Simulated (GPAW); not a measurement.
# ZnBH$_{3}$O: calculation of the molecule and its ions

The run: calculation of the molecule and its ions of ZnBH$_{3}$O. Method and program: PBE/dzp, scalar-relativistic datasets (GPAW 26.7.0).

The geometry comes from this level: PBE0-D4/def2-TZVP.

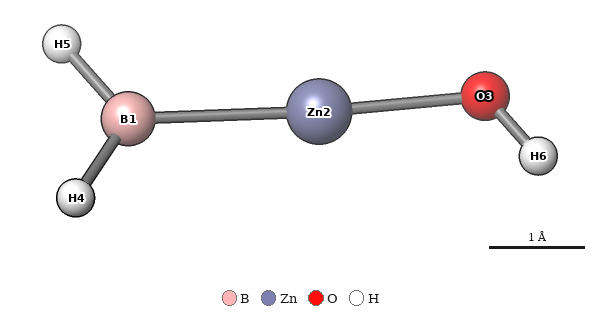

*The structure as given in the input (ball-and-stick view, seen at an oblique angle; atoms are numbered from 1 in the order of the input). Sticks mark near contacts.*

The input (ipea.py):
```python
from ase import Atoms
from gpaw import GPAW

# Set up the molecule
mol = Atoms(['B', 'Zn', 'O', 'H', 'H', 'H'],
    positions=[[ -1.105600,   0.409400,  -0.906500],
               [  0.421100,  -0.026500,   0.368400],
               [  1.765400,  -0.289800,   1.510000],
               [ -1.663900,  -0.437200,  -1.543000],
               [ -1.498500,   1.529200,  -1.064800],
               [  2.081400,  -1.185100,   1.636000]])
mol.center(vacuum=4.5)

energies = {}
for name, charge, unpaired in [('neutral', 0, 0), ('oxidised', 1, 1)]:
    mol.set_initial_magnetic_moments([unpaired / len(mol)] * len(mol))
    gpaw_calc = GPAW(mode='lcao',
                     basis='dzp',
                     h=0.22,
                     xc='PBE',
                     charge=charge,
                     occupations={'name': 'fermi-dirac', 'width': 0.0, 'fixmagmom': unpaired > 0},
                     maxiter=100,
                     symmetry='off',
                     txt=f'{name}.txt')
    mol.calc = gpaw_calc
    energies[name] = mol.get_potential_energy()
    print(f'{name:10} {energies[name]:12.5f} eV')

ip = energies['oxidised'] - energies['neutral']
print(f'Vertical IP             {ip:.3f} eV')
```

Run on 1 thread of Arm Neoverse V1, 24 GiB of memory available, shared host.

Run as:
```bash
python3 ipea.py
```

Output:
```
neutral       -21.29042 eV
oxidised      -11.53588 eV
Vertical IP             9.755 eV
```

Summary:

| quantity | value |
| --- | --- |
| outcome | converged |
| ionisation energy | 9.75 eV |
| wall time | 43 s |
| peak memory | 0.69 GiB |

Notes:

On so coarse a grid the energy depends on the position of the molecule, which gives spurious forces.
